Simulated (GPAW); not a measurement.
# Band structure of GeCl₂

A single layer of GeCl₂ with a hexagonal cell, 3.3 Å from its lowest to its highest nuclei; a = 3.778 Å in the plane. These bands were computed with PBE in GPAW (a plane-wave cutoff of 450 eV). Dots are the computed points. Zero is the top of the valence band.

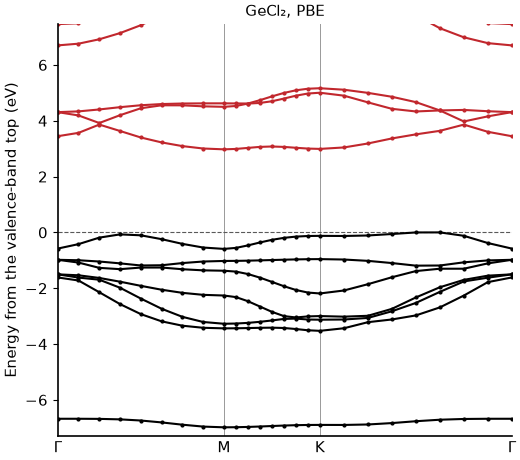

On the lines shown, the highest filled state is between Γ and K (about 37 % of the way from Γ), the lowest empty one at M. That makes an indirect gap of 2.98 eV. Vertical transitions start at 3.12 eV, at K. The uppermost valence band stands alone and spans 0.6 eV. A gap of 0.4 eV parts them from the next set. Gaps from PBE tend to fall short of measured ones, often by a third or more. Spin–orbit coupling isn't included.

| point | highest filled (eV) | lowest empty (eV) | difference (eV) |
| --- | --- | --- | --- |
| Γ | −0.58 | 3.45 | 4.03 |
| M | −0.59 | 2.98 | 3.57 |
| K | −0.12 | 2.99 | 3.12 |

Wall times in the study that this comes from, which may hold more runs than are used here (GPAW, PBE, GeCl2, 3 atoms, cutoff 450 eV), all on 8 MPI ranks of Intel Xeon Platinum 8375C at 2.90GHz (Ice Lake), shared host:

| run | k-mesh | wall time |
| --- | --- | --- |
| SCF | 9×9×1 | 11 s |
| bands | – | 14 s |

Each time is that of one step. Some steps read the files of earlier runs, which need not all be listed here.
